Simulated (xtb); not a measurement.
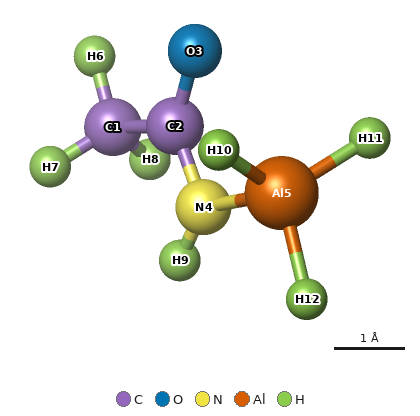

Figure 1. The input geometry (ball-and-stick view, seen at a tilt; atoms are numbered from 1 in the order of the input). Sticks mark near contacts. Bond lengths as drawn: Al–H 1.56 to 1.61 Å, Al–N 1.98 Å, C–C 1.54 Å, C–H 1.09 Å, C–N 1.32 Å, C–O 1.24 Å and H–N 1.02 Å.

## Calculation of the molecule and its ions of C2H7AlNO (charge −1)

C2H7AlNO, charge −1, computed with GFN1-xTB (xtb 6.7.1 later snapshot).

The geometry was optimised with GFN1-xTB.

The input (coord)
```
$coord
     -2.603570168203     -1.420015799089      2.496517183243  c
     -1.223597665695      0.041007056904      0.390039472123  c
     -2.413161363886      1.593076917582     -0.898186827035  o
      1.199749322002     -0.462869516966      0.080823586350  n
      2.672091637482      1.572781259004     -2.689136967126  al
     -4.579940235643     -0.845539057203      2.553662501252  h
     -1.724526266811     -1.024666196556      4.318156475599  h
     -2.491074772004     -3.446369122525      2.137847164789  h
      1.832089477825     -1.787662016635      1.317328081477  h
      2.473160168343      4.402400466234     -1.859811760073  h
      1.293063998036      0.751714155115     -5.170800903030  h
      5.565678074032      0.626122956872     -2.676475802091  h
$end
```

Launched with:
```bash
xtb coord -c -1 --gfn 1 --acc 0.1 --vipea --parallel 1 > run.log 2> xtb.err
```

The program's output
```
* xtb version 6.7.1
   ID    Z sym.   atoms
    1    6 c      1, 2
    2    8 o      3
    3    7 n      4
    4   13 al     5
    5    1 h      6-12

           -------------------------------------------------
          |                Calculation Setup                |
           -------------------------------------------------

          program call               : xtb coord -c -1 --gfn 1 --acc 0.1 --vipea --parallel 1
          coordinate file            : coord
          omp threads                :                     1

           -------------------------------------------------
          |                 G F N 1 - x T B                 |
           -------------------------------------------------

      * Hamiltonian:
        H0-scaling (s, p, d)           1.850000    2.250000    2.000000
        zeta-weighting                 0.000000
      * Dispersion:
        s8                             2.400000
        a1                             0.630000
        a2                             5.000000
        s9                             0.000000
      * Repulsion:
        kExp                           1.500000
        rExp                           1.000000
      * Coulomb:
        alpha                          2.000000
        third order                    atomic
        anisotropic                    false
      * Halogen bond correction:
        rad-scale                      1.300000
        damping                        0.440000

          ...................................................
          :                      SETUP                      :
          :.................................................:
          :  # basis functions                  40          :
          :  # atomic orbitals                  39          :
          :  # shells                           25          :
          :  # electrons                        30          :
          :  # halogen bonds                     0          :
          :  max. iterations                   250          :
          :  Hamiltonian                  GFN1-xTB          :
          :  restarted?                      false          :
          :  GBSA solvation                  false          :
          :  PC potential                    false          :
          :  electronic temp.          300.0000000     K    :
          :  accuracy                    0.1000000          :
          :  -> integral cutoff          0.3500000E+02      :
          :  -> integral neglect         0.1000000E-08      :
          :  -> SCF convergence          0.1000000E-06 Eh   :
          :  -> wf. convergence          0.2000000E-05 e    :
          :  Broyden damping             0.4000000          :
          :  net charge                         -1          :
          :  unpaired electrons                  0          :
          ...................................................

 iter      E             dE          RMSdq      gap      omega  full diag
   1    -17.4894381 -0.174894E+02  0.724E+00    6.30       0.0  T
   2    -17.6241401 -0.134702E+00  0.427E+00    5.02       1.0  T
   3    -17.6265006 -0.236051E-02  0.168E+00    5.23       1.0  T
   4    -17.6319324 -0.543177E-02  0.222E-01    4.76       1.0  T
   5    -17.6321706 -0.238156E-03  0.469E-02    4.95       1.0  T
   6    -17.6321893 -0.187270E-04  0.120E-02    4.96       2.4  T
   7    -17.6321899 -0.599830E-06  0.356E-03    4.96       8.1  T
   8    -17.6321899 -0.454097E-07  0.327E-04    4.97      88.2  T
   9    -17.6321899 -0.599293E-09  0.916E-05    4.97     315.0  T
  10    -17.6321899 -0.257110E-10  0.191E-05    4.97    1514.2  T
  11    -17.6321899 -0.785150E-12  0.493E-06    4.97    5853.2  T

   *** convergence criteria satisfied after 11 iterations ***

         #    Occupation            Energy/Eh            Energy/eV
      -------------------------------------------------------------
         1        2.0000           -0.5823548             -15.8467
       ...           ...                  ...                  ...
         9        2.0000           -0.3476526              -9.4601
        10        2.0000           -0.3214869              -8.7481
        11        2.0000           -0.2807805              -7.6404
        12        2.0000           -0.2493749              -6.7858
        13        2.0000           -0.2455327              -6.6813
        14        2.0000           -0.2276085              -6.1935
        15        2.0000           -0.2259988              -6.1497 (HOMO)
        16                         -0.0434689              -1.1828 (LUMO)
        17                          0.0050373               0.1371
        18                          0.0572878               1.5589
        19                          0.0638004               1.7361
        20                          0.0884060               2.4056
       ...                                ...                  ...
        39                          1.2425942              33.8127
      -------------------------------------------------------------
                  HL-Gap            0.1825299 Eh            4.9669 eV
             Fermi-level           -0.1347339 Eh           -3.6663 eV

 SCC (total)                   0 d,  0 h,  0 min,  0.008 sec
 SCC setup                      ...        0 min,  0.000 sec (  1.039%)
 Dispersion                     ...        0 min,  0.000 sec (  0.420%)
 classical contributions        ...        0 min,  0.000 sec (  0.097%)
 integral evaluation            ...        0 min,  0.002 sec ( 21.254%)
 iterations                     ...        0 min,  0.003 sec ( 34.441%)
 molecular gradient             ...        0 min,  0.003 sec ( 41.051%)
 printout                       ...        0 min,  0.000 sec (  1.582%)

         :::::::::::::::::::::::::::::::::::::::::::::::::::::
         ::                     SUMMARY                     ::
         :::::::::::::::::::::::::::::::::::::::::::::::::::::
         :: total energy             -17.483923696851 Eh    ::
         :: gradient norm              0.000034606013 Eh/a0 ::
         :: HOMO-LUMO gap              4.966891283706 eV    ::
         ::.................................................::
         :: SCC energy               -17.632189942576 Eh    ::
         :: -> electrostatic           0.183873199559 Eh    ::
         :: repulsion energy           0.151953216001 Eh    ::
         :: dispersion energy         -0.003686970277 Eh    ::
         :: halogen bond corr.         0.000000000000 Eh    ::
         :: add. restraining           0.000000000000 Eh    ::
         :: total charge              -1.000000000000 e     ::
         :::::::::::::::::::::::::::::::::::::::::::::::::::::

           -------------------------------------------------
          |        vertical delta SCC IP calculation        |
           -------------------------------------------------

 iter      E             dE          RMSdq      gap      omega  full diag
   1    -17.2904102 -0.172904E+02  0.114E+00    4.97       0.0  T
   2    -17.2914632 -0.105305E-02  0.947E-01    5.19       1.0  T
   3    -17.2793992  0.120640E-01  0.104E+00    5.31       1.0  T
   4    -17.2944637 -0.150645E-01  0.625E-01    5.14       1.0  T
   5    -17.2983761 -0.391241E-02  0.344E-01    5.25       1.0  T
   6    -17.2997060 -0.132997E-02  0.104E-01    5.28       1.0  T
   7    -17.2997025  0.354900E-05  0.787E-02    5.28       1.0  T
   8    -17.2998060 -0.103488E-03  0.335E-02    5.29       1.0  T
   9    -17.2998173 -0.113709E-04  0.168E-02    5.29       1.7  T
  10    -17.2998235 -0.616236E-05  0.395E-03    5.29       7.3  T
  11    -17.2998237 -0.179864E-06  0.166E-03    5.29      17.4  T
  12    -17.2998237 -0.126810E-07  0.994E-04    5.29      29.0  T
  13    -17.2998237 -0.221381E-07  0.163E-04    5.29     177.4  T
  14    -17.2998237 -0.730779E-09  0.612E-05    5.29     471.7  T
  15    -17.2998237 -0.217391E-10  0.434E-05    5.29     665.7  T
  16    -17.2998237 -0.325748E-10  0.634E-06    5.29    4554.4  T
  17    -17.2998237 -0.618172E-12  0.137E-06    5.29   21109.9  T
     SCC iter.                  ...        0 min,  0.004 sec
     gradient                   ...        0 min,  0.003 sec
------------------------------------------------------------------------
empirical IP shift (eV):    4.8455
delta SCC IP (eV):    4.1986
------------------------------------------------------------------------
           -------------------------------------------------
          |        vertical delta SCC EA calculation        |
           -------------------------------------------------

 iter      E             dE          RMSdq      gap      omega  full diag
   1    -17.4615944 -0.174616E+02  0.241E+00    2.64       0.0  T
   2    -17.4344525  0.271419E-01  0.225E+00    0.16       1.0  T
   3    -17.5201756 -0.857231E-01  0.137E+00    1.19       1.0  T
   4    -17.5348637 -0.146881E-01  0.751E-01    0.27       1.0  T
   5    -17.4399042  0.949596E-01  0.191E+00    0.22       1.0  T
   6    -17.5381535 -0.982494E-01  0.402E-01    0.15       1.0  T
   7    -17.5418868 -0.373320E-02  0.264E-02    0.07       1.1  T
   8    -17.5418252  0.615062E-04  0.488E-02    0.08       1.0  T
   9    -17.5418760 -0.507151E-04  0.220E-02    0.07       1.3  T
  10    -17.5418885 -0.124967E-04  0.823E-04    0.07      35.1  T
  11    -17.5418884  0.966148E-08  0.699E-04    0.07      41.3  T
  12    -17.5418885 -0.136411E-07  0.553E-05    0.07     522.5  T
  13    -17.5418885  0.933117E-09  0.189E-04    0.07     152.8  T
  14    -17.5418885 -0.938556E-09  0.496E-06    0.07    5819.3  T
  15    -17.5418885  0.522249E-12  0.595E-06    0.07    4852.1  T
     SCC iter.                  ...        0 min,  0.003 sec
     gradient                   ...        0 min,  0.003 sec
------------------------------------------------------------------------
empirical EA shift (eV):    4.8455
delta SCC EA (eV):   -7.3027
------------------------------------------------------------------------
           -------------------------------------------------
          |                Property Printout                |
           -------------------------------------------------

    * Orbital Energies and Occupations

         #    Occupation            Energy/Eh            Energy/eV
      -------------------------------------------------------------
         1        2.0000           -0.3442026              -9.3662
       ...           ...                  ...                  ...
         4        2.0000           -0.1808511              -4.9212
         5        2.0000           -0.1719823              -4.6799
         6        2.0000           -0.1687400              -4.5916
         7        2.0000           -0.1646746              -4.4810
         8        2.0000           -0.1448305              -3.9410
         9        2.0000           -0.1085301              -2.9533
        10        2.0000           -0.1029648              -2.8018
        11        2.0000           -0.0717365              -1.9521
        12        2.0000           -0.0696738              -1.8959
        13        2.0000           -0.0535733              -1.4578
        14        2.0000           -0.0095242              -0.2592
        15        2.0000            0.0015528               0.0423
        16        0.7995            0.2144107               5.8344 (HOMO)
        17        0.2005            0.2170383               5.9059 (LUMO)
        18                          0.2609754               7.1015
        19                          0.2736676               7.4469
        20                          0.2877384               7.8298
        21                          0.2913854               7.9290
        22                          0.3102530               8.4424
        23                          0.3125769               8.5057
        24                          0.3215471               8.7497
        25                          0.3236839               8.8079
        26                          0.3440528               9.3622
        27                          0.3666856               9.9780
       ...                                ...                  ...
        39                          1.4079294              38.3117
      -------------------------------------------------------------
                  HL-Gap            0.0026276 Eh            0.0715 eV
             Fermi-level            0.1618531 Eh            4.4042 eV

  Mulliken/CM5 charges         n(s)   n(p)   n(d)
     1     -0.11784 -0.25584   1.018  3.100  0.000
     2      0.30002  0.40072   0.903  2.797  0.000
     3     -0.71929 -0.76032   1.703  5.016  0.000
     4     -0.51926 -0.83144   1.433  4.087  0.000
     5     -0.04156 -0.24057   1.182  1.453  0.407
     6     -0.07983 -0.02446   1.080  0.000  0.000
     7     -0.11106 -0.05665   1.111  0.000  0.000
     8     -0.11119 -0.05678   1.111  0.000  0.000
     9      0.10805  0.30094   0.892  0.000  0.000
    10     -0.21240 -0.13179   1.212  0.000  0.000
    11     -0.21242 -0.13182   1.212  0.000  0.000
    12     -0.28323 -0.21200   1.283  0.000  0.000

Wiberg/Mayer (AO) data.
largest (>0.10) Wiberg bond orders for each atom

 ---------------------------------------------------------------------------
     #   Z sym  total        # sym  WBO       # sym  WBO       # sym  WBO
 ---------------------------------------------------------------------------
     1   6      3.925 --     6      0.977     8      0.968     7      0.968
                             2      0.929
     2   6      3.438 --     3      1.284     4      1.128     1      0.929
     3   8      1.742 --     2      1.284     5      0.275
     4   7      3.096 --     2      1.128     9      0.954     5      0.835
     5  13      3.776 --    10      0.868    11      0.868    12      0.839
                             4      0.835     3      0.275
     6   1      1.036 --     1      0.977
     7   1      1.034 --     1      0.968
     8   1      1.034 --     1      0.968
     9   1      0.998 --     4      0.954
    10   1      0.964 --     5      0.868
    11   1      0.964 --     5      0.868
    12   1      0.925 --     5      0.839
 ---------------------------------------------------------------------------

Topologies differ in total number of bonds
Writing topology from bond orders to xtbtopo.mol

 dipole moment from electron density (au)
     X       Y       Z
  -0.1868  -2.1604   2.4517  total (Debye):    8.319

           -------------------------------------------------
          | TOTAL ENERGY              -17.393622214973 Eh   |
          | GRADIENT NORM               0.195838842527 Eh/α |
          | HOMO-LUMO GAP               0.071499928241 eV   |
           -------------------------------------------------

------------------------------------------------------------------------
------------------------------------------------------------------------
 total:
 *  cpu-time:     0 d,  0 h,  0 min,  0.029 sec
 * ratio c/w:     1.000 speedup
 SCF:
 *  cpu-time:     0 d,  0 h,  0 min,  0.024 sec
 * ratio c/w:     1.000 speedup
```

Standard error
```
normal termination of xtb
```

Summary

- outcome: converged
- electrons treated: 30
- total energy: −17.483924 hartree
- dispersion energy: −0.003687 hartree
- basis functions: 40
- hardware: 1 thread of Arm Neoverse V2, 24 GiB of memory available, shared host
- peak memory: 0.074 GiB

Notes

Settings chosen away from the usual ones: method = gfn1-xtb; task = vipea; x = {"accuracy": 0.1}; geo = {"prev": "A"}.
